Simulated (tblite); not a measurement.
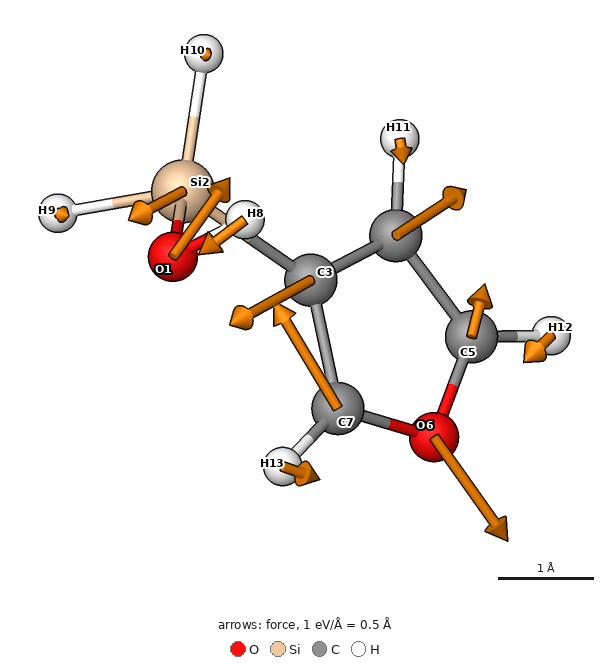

Starting geometry of C4H6O2Si with the computed forces as orange arrows. Style: ball-and-stick. Shown from a free direction.

Level of theory: GFN2-xTB geometry optimisation, gas phase (tblite). 

What follows when this structure is relaxed?

It isn't relaxed: the largest force vector, on O atoms, is 2.80 eV/Å. The final displacements have little in common with the starting forces (cosine between the two patterns 0.17). The largest move after the best rigid fit is that of an H atom, 0.72 Å. By element the largest moves are H 0.72 Å, O 0.39 Å, C 0.30 Å, Si 0.12 Å. Among the contacts that change: O–Si 1.720 → 1.627 Å, C–C 1.357 → 1.425 Å, C–O 1.301 → 1.343 Å, C–C 1.398 → 1.366 Å. Among the angles between lasting bonds that change: Si–O–H 104.4° → 122.1°, O–C–H 130.9° → 117.0°, C–C–H 122.2° → 131.2°. Among other motions, torsion angles change about C–Si by about 25°. The energy falls by 56.7 kJ/mol in 99 geometry steps.

Time and hardware: the GFN2-xTB geometry optimisation behind this (13 atoms in its input) needed 0.89 s of wall time on one thread of Arm Neoverse N1, with a peak memory of 0.18 GiB. The host was shared, so the time is rough.
